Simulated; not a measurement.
# GaSiH7O (SMILES [SiH3][OH+][GaH3-]): methods side by side

GaSiH7O has 10 atoms, charge 0, and is taken as a singlet. SMILES: `[SiH3][OH+][GaH3-]`. The shape is that of a PBE0-D4/def2-TZVP optimisation.

Each level gives the electronic atomisation energy (eV). The values are calculated. Electronic energies at fixed atoms, without zero-point motion or spin-orbit coupling.

| level | kind | program | value (eV) | CPU time (all runs) |
| --- | --- | --- | --- | --- |
| HF/6-31G* (spherical functions) | Hartree–Fock | unnamed code | 21.05 | 3.3 s |
| r2SCAN/6-31G* (spherical functions) | meta-GGA | unnamed code | 28.51 | 33 s |
| BHLYP/6-31G* (spherical functions) | global hybrid | unnamed code | 27.77 | 13 s |
| r2SCAN0/6-31G* (spherical functions) | hybrid meta-GGA | unnamed code | 28.22 | 27 s |
| CAM-B3LYP/6-31G* (spherical functions) | range-separated hybrid | unnamed code | 28.62 | 14 s |
| HSE06/6-31G* (spherical functions) | range-separated hybrid | unnamed code | 27.86 | 22 s |
| B2PLYP/6-31G* (spherical functions) | double hybrid | unnamed code | 27.38 | 16 s |
| PBE-QIDH/6-31G* (spherical functions) | double hybrid | unnamed code | 27.19 | 16 s |

All-electron rows without a relativistic Hamiltonian named are non-relativistic. The values span 21.05 to 28.62 eV. CPU times are rough (shared hosts): they show what a rung costs within a factor of a few.

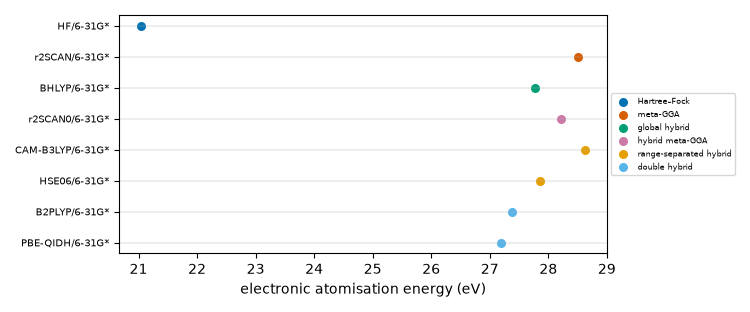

The values of the table, level by level.

Hardware used for the timed runs behind this: one thread of Arm Neoverse V1. The machines were shared, and the program was a development build.
